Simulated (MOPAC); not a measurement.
# CH5ClGeSe (SMILES [CH3][GeH]([Cl])[SeH]): PM3, part 2 of 2

MOPAC 23.2.5. Earlier steps stand in the parts before.

## 3. The doublet cation: a structure relaxation at PM3

File mol.mop:

```
PM3 CYCLES=300 CHARGE=1 DISP DOUBLET GNORM=0.05 UHF THREADS=1 AUX(PRECISION=6)
CH5ClGeSe, PM3

C      0.007784 1     0.613029 1    -1.095928 1
Ge     0.334813 1    -0.742151 1     0.257265 1
Cl     2.263556 1    -0.290124 1     1.175086 1
Se    -1.411685 1    -0.785658 1     1.912359 1
H     -0.953098 1     0.438305 1    -1.582903 1
H     -0.006534 1     1.603860 1    -0.639164 1
H      0.789447 1     0.594897 1    -1.857322 1
H      0.351648 1    -2.127056 1    -0.321016 1
H     -1.337572 1     0.648369 1     2.228265 1
```

Command:

```
$ mopac mol.mop
```

mol.out:

```text
MOPAC v23.2.5
PM3 CALCULATION RESULTS

 *  PM3        - The PM3 Hamiltonian to be used
 *  DOUBLET    - SPIN STATE DEFINED AS A DOUBLET
 *  UHF        - UNRESTRICTED HARTREE-FOCK CALCULATION
 *
 *
 *
 *                 CHARGE ON SYSTEM = +1
 *
 *
 *
 *  THREADS=1  - MULTI-THREADING NOT USED
 *  CYCLES=    - DO A MAXIMUM OF 300 STEPS
 *  GNORM      - EXIT WHEN GRADIENT NORM DROPS BELOW 0.050
 *  AUX        - OUTPUT AUXILIARY INFORMATION
 *  DISP       - PRINT DISPERSION AND HYDROGEN BOND ENERGIES
PM3 CYCLES=300 CHARGE=1 DISP DOUBLET GNORM=0.05 UHF THREADS=1 AUX(PRECISION=6)
 CH5ClGeSe, PM3

   ATOM   CHEMICAL          X               Y               Z
  NUMBER   SYMBOL      (ANGSTROMS)     (ANGSTROMS)     (ANGSTROMS)

     1       C          0.00778400  *   0.61302900  *  -1.09592800  *
     2      Ge          0.33481300  *  -0.74215100  *   0.25726500  *
     3      Cl          2.26355600  *  -0.29012400  *   1.17508600  *
     4      Se         -1.41168500  *  -0.78565800  *   1.91235900  *
     5       H         -0.95309800  *   0.43830500  *  -1.58290300  *
     6       H         -0.00653400  *   1.60386000  *  -0.63916400  *
     7       H          0.78944700  *   0.59489700  *  -1.85732200  *
     8       H          0.35164800  *  -2.12705600  *  -0.32101600  *
     9       H         -1.33757200  *   0.64836900  *   2.22826500  *

          CARTESIAN COORDINATES

    NO.       ATOM           X           Y           Z

     1         C          0.0078      0.6130     -1.0959
     2        Ge          0.3348     -0.7422      0.2573
     3        Cl          2.2636     -0.2901      1.1751
     4        Se         -1.4117     -0.7857      1.9124
     5         H         -0.9531      0.4383     -1.5829
     6         H         -0.0065      1.6039     -0.6392
     7         H          0.7894      0.5949     -1.8573
     8         H          0.3516     -2.1271     -0.3210
     9         H         -1.3376      0.6484      2.2283

           Empirical Formula: C H5 Ge Cl Se  =     9 atoms

      MOLECULAR POINT GROUP   :   C1

 DOUBLET STATE CALCULATION

          UHF CALCULATION, NO. OF ALPHA ELECTRONS =   13
                           NO. OF BETA  ELECTRONS =   12

          Geometry optimization using EF

          DIAGONAL MATRIX USED AS START HESSIAN

 CYCLE:     1 TIME:   0.004 TIME LEFT:  2.00D  GRAD.:    45.030 HEAT:  181.2229
 CYCLE:     2 TIME:   0.004 TIME LEFT:  2.00D  GRAD.:    47.605 HEAT:  180.7863
 CYCLE:     3 TIME:   0.000 TIME LEFT:  2.00D  GRAD.:    50.830 HEAT:  180.2413
 CYCLE:     4 TIME:   0.004 TIME LEFT:  2.00D  GRAD.:    20.840 HEAT:  179.3827
 CYCLE:     5 TIME:   0.004 TIME LEFT:  2.00D  GRAD.:    17.408 HEAT:  179.2282
 CYCLE:     6 TIME:   0.000 TIME LEFT:  2.00D  GRAD.:    10.129 HEAT:  179.0612
 CYCLE:     7 TIME:   0.004 TIME LEFT:  2.00D  GRAD.:    12.055 HEAT:  178.9491
 CYCLE:     8 TIME:   0.000 TIME LEFT:  2.00D  GRAD.:     7.976 HEAT:  178.7949
 CYCLE:     9 TIME:   0.004 TIME LEFT:  2.00D  GRAD.:     5.719 HEAT:  178.6561
 CYCLE:    10 TIME:   0.000 TIME LEFT:  2.00D  GRAD.:     3.683 HEAT:  178.6187
 CYCLE:    11 TIME:   0.004 TIME LEFT:  2.00D  GRAD.:     3.945 HEAT:  178.5921
 CYCLE:    12 TIME:   0.000 TIME LEFT:  2.00D  GRAD.:     3.208 HEAT:  178.5727
 CYCLE:    13 TIME:   0.004 TIME LEFT:  2.00D  GRAD.:     3.191 HEAT:  178.5456
 CYCLE:    14 TIME:   0.004 TIME LEFT:  2.00D  GRAD.:     3.024 HEAT:  178.5326
 CYCLE:    15 TIME:   0.000 TIME LEFT:  2.00D  GRAD.:     3.091 HEAT:  178.4821
 CYCLE:    16 TIME:   0.004 TIME LEFT:  2.00D  GRAD.:     1.539 HEAT:  178.4732
 CYCLE:    17 TIME:   0.000 TIME LEFT:  2.00D  GRAD.:     1.349 HEAT:  178.4682
 CYCLE:    18 TIME:   0.004 TIME LEFT:  2.00D  GRAD.:     1.700 HEAT:  178.4606
 CYCLE:    19 TIME:   0.000 TIME LEFT:  2.00D  GRAD.:     1.494 HEAT:  178.4561
 CYCLE:    20 TIME:   0.004 TIME LEFT:  2.00D  GRAD.:     1.434 HEAT:  178.4503
 CYCLE:    21 TIME:   0.004 TIME LEFT:  2.00D  GRAD.:     1.441 HEAT:  178.4459
 CYCLE:    22 TIME:   0.008 TIME LEFT:  2.00D  GRAD.:     2.682 HEAT:  178.4361
 CYCLE:    23 TIME:   0.000 TIME LEFT:  2.00D  GRAD.:     2.634 HEAT:  178.4299
 CYCLE:    24 TIME:   0.004 TIME LEFT:  2.00D  GRAD.:     2.796 HEAT:  178.4109
 CYCLE:    25 TIME:   0.000 TIME LEFT:  2.00D  GRAD.:     2.073 HEAT:  178.3897
 CYCLE:    26 TIME:   0.004 TIME LEFT:  2.00D  GRAD.:     3.397 HEAT:  178.3708
 CYCLE:    27 TIME:   0.004 TIME LEFT:  2.00D  GRAD.:     1.771 HEAT:  178.3615
 CYCLE:    28 TIME:   0.004 TIME LEFT:  2.00D  GRAD.:     1.781 HEAT:  178.3512
 CYCLE:    29 TIME:   0.000 TIME LEFT:  2.00D  GRAD.:     1.834 HEAT:  178.3388
 CYCLE:    30 TIME:   0.004 TIME LEFT:  2.00D  GRAD.:     6.794 HEAT:  178.3355
 CYCLE:    31 TIME:   0.004 TIME LEFT:  2.00D  GRAD.:     2.136 HEAT:  178.3040
 CYCLE:    32 TIME:   0.000 TIME LEFT:  2.00D  GRAD.:     2.344 HEAT:  178.2883
 CYCLE:    33 TIME:   0.004 TIME LEFT:  2.00D  GRAD.:     2.287 HEAT:  178.2711
 CYCLE:    34 TIME:   0.000 TIME LEFT:  2.00D  GRAD.:     6.153 HEAT:  178.1426
 CYCLE:    35 TIME:   0.004 TIME LEFT:  2.00D  GRAD.:     9.313 HEAT:  178.0185
 CYCLE:    36 TIME:   0.004 TIME LEFT:  2.00D  GRAD.:     9.862 HEAT:  177.8985
 CYCLE:    37 TIME:   0.004 TIME LEFT:  2.00D  GRAD.:     8.750 HEAT:  177.7776
 CYCLE:    38 TIME:   0.000 TIME LEFT:  2.00D  GRAD.:     4.634 HEAT:  177.6652
 CYCLE:    39 TIME:   0.004 TIME LEFT:  2.00D  GRAD.:     3.715 HEAT:  177.5555
 CYCLE:    40 TIME:   0.000 TIME LEFT:  2.00D  GRAD.:     6.341 HEAT:  177.4698
 CYCLE:    41 TIME:   0.004 TIME LEFT:  2.00D  GRAD.:     4.696 HEAT:  177.4242
 CYCLE:    42 TIME:   0.000 TIME LEFT:  2.00D  GRAD.:     3.203 HEAT:  177.4010
 CYCLE:    43 TIME:   0.004 TIME LEFT:  2.00D  GRAD.:     2.316 HEAT:  177.3866
 CYCLE:    44 TIME:   0.000 TIME LEFT:  2.00D  GRAD.:     2.044 HEAT:  177.3604
 CYCLE:    45 TIME:   0.004 TIME LEFT:  2.00D  GRAD.:     2.127 HEAT:  177.3482
 CYCLE:    46 TIME:   0.004 TIME LEFT:  2.00D  GRAD.:     1.788 HEAT:  177.3357
 CYCLE:    47 TIME:   0.000 TIME LEFT:  2.00D  GRAD.:     2.406 HEAT:  177.3238
 CYCLE:    48 TIME:   0.004 TIME LEFT:  2.00D  GRAD.:     2.868 HEAT:  177.3107
 CYCLE:    49 TIME:   0.000 TIME LEFT:  2.00D  GRAD.:     3.850 HEAT:  177.2848
 CYCLE:    50 TIME:   0.004 TIME LEFT:  2.00D  GRAD.:     2.395 HEAT:  177.2746
 CYCLE:    51 TIME:   0.000 TIME LEFT:  2.00D  GRAD.:     2.621 HEAT:  177.2617
 CYCLE:    52 TIME:   0.004 TIME LEFT:  2.00D  GRAD.:     2.102 HEAT:  177.2519
 CYCLE:    53 TIME:   0.000 TIME LEFT:  2.00D  GRAD.:     3.174 HEAT:  177.2294
 CYCLE:    54 TIME:   0.004 TIME LEFT:  2.00D  GRAD.:     3.632 HEAT:  177.2080
 CYCLE:    55 TIME:   0.008 TIME LEFT:  2.00D  GRAD.:     5.048 HEAT:  177.2025
 CYCLE:    56 TIME:   0.000 TIME LEFT:  2.00D  GRAD.:     2.859 HEAT:  177.1875
 CYCLE:    57 TIME:   0.000 TIME LEFT:  2.00D  GRAD.:     2.248 HEAT:  177.1683
 CYCLE:    58 TIME:   0.004 TIME LEFT:  2.00D  GRAD.:     2.321 HEAT:  177.1375
 CYCLE:    59 TIME:   0.000 TIME LEFT:  2.00D  GRAD.:     1.970 HEAT:  177.0684
 CYCLE:    60 TIME:   0.004 TIME LEFT:  2.00D  GRAD.:     1.907 HEAT:  177.0166
 CYCLE:    61 TIME:   0.004 TIME LEFT:  2.00D  GRAD.:     2.721 HEAT:  176.9121
 CYCLE:    62 TIME:   0.000 TIME LEFT:  2.00D  GRAD.:     4.588 HEAT:  176.8294
 CYCLE:    63 TIME:   0.004 TIME LEFT:  2.00D  GRAD.:     6.994 HEAT:  176.6985
 CYCLE:    64 TIME:   0.004 TIME LEFT:  2.00D  GRAD.:     7.157 HEAT:  176.6829
 CYCLE:    65 TIME:   0.004 TIME LEFT:  2.00D  GRAD.:     5.740 HEAT:  176.6097
 CYCLE:    66 TIME:   0.000 TIME LEFT:  2.00D  GRAD.:     4.950 HEAT:  176.6028
 CYCLE:    67 TIME:   0.004 TIME LEFT:  2.00D  GRAD.:     3.960 HEAT:  176.5732
 CYCLE:    68 TIME:   0.000 TIME LEFT:  2.00D  GRAD.:     4.623 HEAT:  176.5436
 CYCLE:    69 TIME:   0.004 TIME LEFT:  2.00D  GRAD.:     7.594 HEAT:  176.4124
 CYCLE:    70 TIME:   0.000 TIME LEFT:  2.00D  GRAD.:     9.319 HEAT:  176.1311
 CYCLE:    71 TIME:   0.004 TIME LEFT:  2.00D  GRAD.:     9.244 HEAT:  175.2366
 CYCLE:    72 TIME:   0.000 TIME LEFT:  2.00D  GRAD.:    19.237 HEAT:  174.6525
 CYCLE:    73 TIME:   0.004 TIME LEFT:  2.00D  GRAD.:    27.772 HEAT:  174.1638
 CYCLE:    74 TIME:   0.000 TIME LEFT:  2.00D  GRAD.:    27.010 HEAT:  174.0630
 CYCLE:    75 TIME:   0.004 TIME LEFT:  2.00D  GRAD.:    23.425 HEAT:  173.8984
 CYCLE:    76 TIME:   0.000 TIME LEFT:  2.00D  GRAD.:    19.575 HEAT:  173.5363
 CYCLE:    77 TIME:   0.004 TIME LEFT:  2.00D  GRAD.:    21.565 HEAT:  173.3433
 CYCLE:    78 TIME:   0.004 TIME LEFT:  2.00D  GRAD.:    27.032 HEAT:  172.8644
 CYCLE:    79 TIME:   0.004 TIME LEFT:  2.00D  GRAD.:    21.970 HEAT:  172.2781
 CYCLE:    80 TIME:   0.004 TIME LEFT:  2.00D  GRAD.:    15.720 HEAT:  172.0499
 CYCLE:    81 TIME:   0.000 TIME LEFT:  2.00D  GRAD.:    16.083 HEAT:  171.9399
 CYCLE:    82 TIME:   0.000 TIME LEFT:  2.00D  GRAD.:    11.233 HEAT:  171.7591
 CYCLE:    83 TIME:   0.004 TIME LEFT:  2.00D  GRAD.:     6.525 HEAT:  171.6505
 CYCLE:    84 TIME:   0.000 TIME LEFT:  2.00D  GRAD.:     4.753 HEAT:  171.6023
 CYCLE:    85 TIME:   0.004 TIME LEFT:  2.00D  GRAD.:     6.265 HEAT:  171.5501
 CYCLE:    86 TIME:   0.000 TIME LEFT:  2.00D  GRAD.:     7.801 HEAT:  171.4924
 CYCLE:    87 TIME:   0.004 TIME LEFT:  2.00D  GRAD.:     8.622 HEAT:  171.4043
 CYCLE:    88 TIME:   0.000 TIME LEFT:  2.00D  GRAD.:     8.692 HEAT:  171.2969
 CYCLE:    89 TIME:   0.004 TIME LEFT:  2.00D  GRAD.:     8.458 HEAT:  171.2029
 CYCLE:    90 TIME:   0.000 TIME LEFT:  2.00D  GRAD.:     6.483 HEAT:  171.1231
 CYCLE:    91 TIME:   0.000 TIME LEFT:  2.00D  GRAD.:     5.747 HEAT:  171.0937
 CYCLE:    92 TIME:   0.004 TIME LEFT:  2.00D  GRAD.:     5.420 HEAT:  171.0633
 CYCLE:    93 TIME:   0.000 TIME LEFT:  2.00D  GRAD.:     5.196 HEAT:  171.0408
 CYCLE:    94 TIME:   0.004 TIME LEFT:  2.00D  GRAD.:     4.374 HEAT:  171.0024
 CYCLE:    95 TIME:   0.000 TIME LEFT:  2.00D  GRAD.:     3.918 HEAT:  170.9854
 CYCLE:    96 TIME:   0.004 TIME LEFT:  2.00D  GRAD.:     2.501 HEAT:  170.9708
 CYCLE:    97 TIME:   0.000 TIME LEFT:  2.00D  GRAD.:     1.788 HEAT:  170.9679
 CYCLE:    98 TIME:   0.000 TIME LEFT:  2.00D  GRAD.:     1.246 HEAT:  170.9651
 CYCLE:    99 TIME:   0.004 TIME LEFT:  2.00D  GRAD.:     0.315 HEAT:  170.9643
 CYCLE:   100 TIME:   0.000 TIME LEFT:  2.00D  GRAD.:     0.182 HEAT:  170.9640
 CYCLE:   101 TIME:   0.004 TIME LEFT:  2.00D  GRAD.:     0.131 HEAT:  170.9639
 CYCLE:   102 TIME:   0.000 TIME LEFT:  2.00D  GRAD.:     0.069 HEAT:  170.9638
 CYCLE:   103 TIME:   0.004 TIME LEFT:  2.00D  GRAD.:     0.226 HEAT:  170.9640
 CYCLE:   104 TIME:   0.000 TIME LEFT:  2.00D  GRAD.:     0.043 HEAT:  170.9638

     GRADIENT =  0.04330 IS LESS THAN CUTOFF =  0.05000

 -------------------------------------------------------------------------------
 PM3 CYCLES=300 CHARGE=1 DISP DOUBLET GNORM=0.05 UHF THREADS=1 AUX(PRECISION=6)
 CH5ClGeSe, PM3

     GEOMETRY OPTIMISED USING EIGENVECTOR FOLLOWING (EF).
     SCF FIELD WAS ACHIEVED

                              PM3 CALCULATION

          FINAL HEAT OF FORMATION =        170.96385 KCAL/MOL =     715.31274 KJ/MOL

          TOTAL ENERGY            =     -18157.14541 KCAL/MOL = ELECTRONIC ENERGY + CORE-CORE REPULSION
          ENERGY OF ATOMS         =      18328.10925 KCAL/MOL
                              SUM =        170.96385 KCAL/MOL
          DISPERSION ENERGY       =          0.00000 KCAL/MOL
                              SUM =        170.96385 KCAL/MOL = FINAL HEAT OF FORMATION

          TOTAL ENERGY            =       -787.36835 EV
          ELECTRONIC ENERGY       =      -2089.02283 EV
          CORE-CORE REPULSION     =       1301.65448 EV
          COSMO AREA              =        137.55 SQUARE ANGSTROMS
          COSMO VOLUME            =        132.91 CUBIC ANGSTROMS

          GRADIENT NORM           =          0.04330          =       0.01443 PER ATOM
          IONIZATION POTENTIAL    =         14.541075 EV
          ALPHA SOMO LUMO (EV)    =        -15.233 -7.927
          BETA  SOMO LUMO (EV)    =        -14.541 -7.730
          NO. OF ALPHA ELECTRONS  =         13
          NO. OF BETA  ELECTRONS  =         12
          MOLECULAR WEIGHT        =        204.0535         POINT GROUP:  C1

          MOLECULAR DIMENSIONS (Angstroms)

            Atom       Atom       Distance
            H     9    H     8     4.38210
           Cl     3    H     7     4.19795
           Se     4    H     6     3.04616

          SCF CALCULATIONS        =        117

          WALL-CLOCK TIME         =      0.246 SECONDS
          COMPUTATION TIME        =      0.243 SECONDS

   ATOM   CHEMICAL          X               Y               Z
  NUMBER   SYMBOL      (ANGSTROMS)     (ANGSTROMS)     (ANGSTROMS)

     1       C         -0.41255546  *   0.45360151  *  -0.56720927  *
     2      Ge          0.67015856  *  -0.90540403  *   0.27979326  *
     3      Cl          2.38947207  *  -0.24025533  *   1.24661290  *
     4      Se         -1.50341247  *  -0.50691443  *   1.39048486  *
     5       H         -1.41826577  *   0.64292239  *  -0.04710913  *
     6       H          0.08354541  *   1.42780638  *  -0.58641898  *
     7       H         -0.69162841  *   0.17978394  *  -1.58961093  *
     8       H          0.74046950  *  -2.25307812  *  -0.36384915  *
     9       H         -1.20000755  *   0.33380930  *   2.59340079  *

                             CARTESIAN COORDINATES

   1    C       -0.412555456     0.453601511    -0.567209273
   2   Ge        0.670158562    -0.905404031     0.279793259
   3   Cl        2.389472068    -0.240255326     1.246612898
   4   Se       -1.503412470    -0.506914427     1.390484864
   5    H       -1.418265769     0.642922392    -0.047109129
   6    H        0.083545413     1.427806382    -0.586418982
   7    H       -0.691628409     0.179783937    -1.589610929
   8    H        0.740469496    -2.253078120    -0.363849148
   9    H       -1.200007552     0.333809297     2.593400788

           Empirical Formula: C H5 Ge Cl Se  =     9 atoms

      MOLECULAR POINT GROUP   :   C1

          ALPHA EIGENVALUES
 -59.15494 -35.27770 -26.45228 -20.93740 -20.35624 -19.62400 -18.37825 -18.08736
 -17.07148 -16.95819 -16.00854 -15.26339 -15.23335  -7.92694  -5.69498  -5.45411
  -4.98586  -3.23338  -2.17224  -0.85423  -0.70410

           BETA EIGENVALUES
 -59.37798 -34.74890 -23.13854 -20.33492 -19.71577 -19.33274 -18.05775 -17.15830
 -16.65966 -16.06299 -15.21569 -14.54107  -7.72960  -6.96393  -5.69466  -5.24331
  -4.91139  -3.25248  -2.02164  -0.73000  -0.62383

              NET ATOMIC CHARGES AND DIPOLE CONTRIBUTIONS

  ATOM NO.   TYPE          CHARGE      No. of ELECS.   s-Pop       p-Pop
    1          C          -0.325976        4.3260     1.18702     3.13896
    2         Ge           0.577858        3.4221     0.77885     2.64329
    3         Cl           0.006188        6.9938     1.97640     5.01741
    4         Se           0.362877        5.6371     1.90003     3.73710
    5          H           0.099889        0.9001     0.90011
    6          H           0.121397        0.8786     0.87860
    7          H           0.129361        0.8706     0.87064
    8          H          -0.022867        1.0229     1.02287
    9          H           0.051273        0.9487     0.94873
 DIPOLE           X         Y         Z       TOTAL
 POINT-CHG.    -1.651     0.022    -0.491     1.723
 HYBRID        -0.277     1.057     0.324     1.140
 SUM           -1.928     1.079    -0.167     2.216

          ATOMIC ORBITAL ELECTRON POPULATIONS

     Atom    s        px        py        pz
    1  C   1.18702   0.99952   1.08575   1.05369
    2 Ge   0.77885   0.81864   0.97799   0.84667
    3 Cl   1.97640   1.45167   1.87878   1.68695
    4 Se   1.90003   1.42014   1.23772   1.07924
    5  H   0.90011
    6  H   0.87860
    7  H   0.87064
    8  H   1.02287
    9  H   0.94873

                    (SZ)    =    0.500000
                    (S**2)  =    1.016296

          ATOMIC ORBITAL SPIN POPULATIONS

    Atom   Total    s     px     py     pz
         Atomic
    1  C  0.2255  0.038  0.072  0.036  0.079
    2 Ge -0.4055 -0.036 -0.090 -0.056 -0.224
    3 Cl -0.0694 -0.001 -0.003 -0.001 -0.065
    4 Se  1.3955  0.048  0.406  0.552  0.390
    5  H  0.0039  0.004
    6  H -0.0094 -0.009
    7  H -0.0069 -0.007
    8  H  0.0456  0.046
    9  H -0.1794 -0.179

 *                    *
 * JOB ENDED NORMALLY *
 *                    *

 TOTAL JOB TIME:             0.25 SECONDS

 == MOPAC DONE ==
```

Run time: 0.26 s. Hardware: 1 thread of Arm Neoverse V1, shared host.

Step by step:

| step | energy from the first frame kept (eV) | largest force (eV/Å) |
| --- | --- | --- |
| 0 | 0.0000 | 1.5851 |
| 5 | -0.0937 | 0.2735 |
| 10 | -0.1141 | 0.0946 |
| 15 | -0.1192 | 0.0300 |
| 20 | -0.1204 | 0.0315 |
| 25 | -0.1237 | 0.0975 |
| 30 | -0.1266 | 0.0492 |
| 35 | -0.1442 | 0.1910 |
| 40 | -0.1647 | 0.1140 |
| 45 | -0.1686 | 0.0330 |
| 50 | -0.1718 | 0.0576 |
| 55 | -0.1750 | 0.0677 |
| 60 | -0.1869 | 0.0567 |
| 65 | -0.2003 | 0.1531 |
| 70 | -0.2596 | 0.2822 |
| 75 | -0.3333 | 0.4780 |
| 80 | -0.4026 | 0.4675 |
| 85 | -0.4220 | 0.1538 |
| 90 | -0.4392 | 0.1671 |
| 95 | -0.4446 | 0.0803 |
| 100 | -0.4449 | 0.0034 |
| 103 | -0.4449 | 0.0012 |

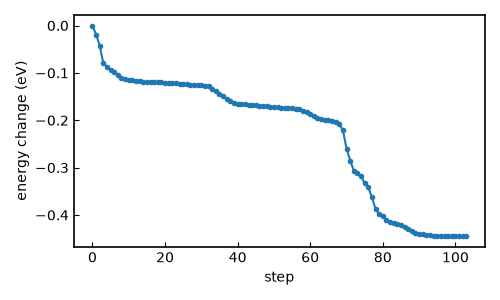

Energy along the run.

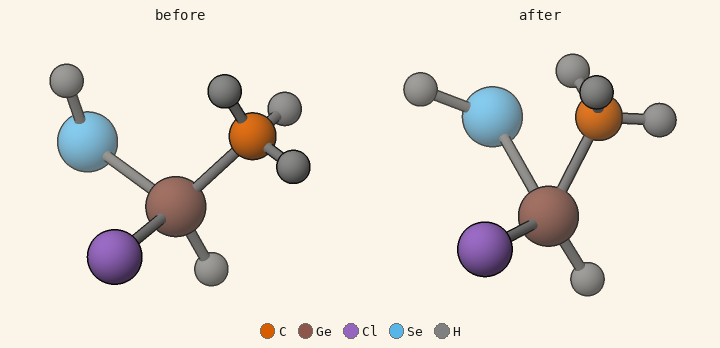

Before and after, at one scale.

After the run. Bond lengths: C1–Ge2 1.933 Å, Ge2–Cl3 2.082 Å, Ge2–Se4 2.473 Å, C1–H5 1.148 Å, C1–H6 1.093 Å, C1–H7 1.095 Å, Ge2–H8 1.495 Å, Se4–H9 1.499 Å. Some angles: C1–Ge2–Cl3 116.2°, C1–Ge2–Se4 65.9°, Cl3–Ge2–Se4 117.8°, C1–Ge2–H8 118.1°, Cl3–Ge2–H8 116.7°, Se4–Ge2–H8 112.3°, Ge2–C1–H5 114.1°, Ge2–C1–H6 112.3°, Ge2–C1–H7 112.1°, Ge2–Se4–H9 105.8°.

## 4. Results

What follows sums up all 2 parts.

Level: PM3.

| quantity | value |
| --- | --- |
| run 1, PM3: total energy at the end | -29.25112 Eh |
| run 1, PM3: dipole moment | 2.31 D |
| run 1, PM3: HOMO energy | -9.72 eV |
| run 1, PM3: LUMO energy | -2.93 eV |
| run 1, PM3: HOMO–LUMO gap | 6.79 eV |
| run 1, PM3: heat of formation | -27.2 kcal/mol |
| doublet cation: total energy at the end | -28.93525 Eh |
| doublet cation: HOMO energy (over α and β) | -14.54 eV |
| doublet cation: LUMO energy (over α and β) | -7.93 eV |
| doublet cation: heat of formation | 171.0 kcal/mol |
| doublet cation: ⟨S²⟩ | 1.016 |
| adiabatic ionisation energy (to the doublet cation, no zero-point term) | 8.595 eV |

What this shows: The adiabatic ionisation energy (to the doublet cation, no zero-point term) is 8.60 eV (829 kJ/mol). The optimisation (run 1, PM3) took 61 steps and changed the energy by -0.083 eV. ⟨S²⟩ (doublet cation) is 1.02 where a pure doublet has 0.75: the reference is spin-contaminated. The optimisation (doublet cation) took 103 steps and changed the energy by -0.445 eV.
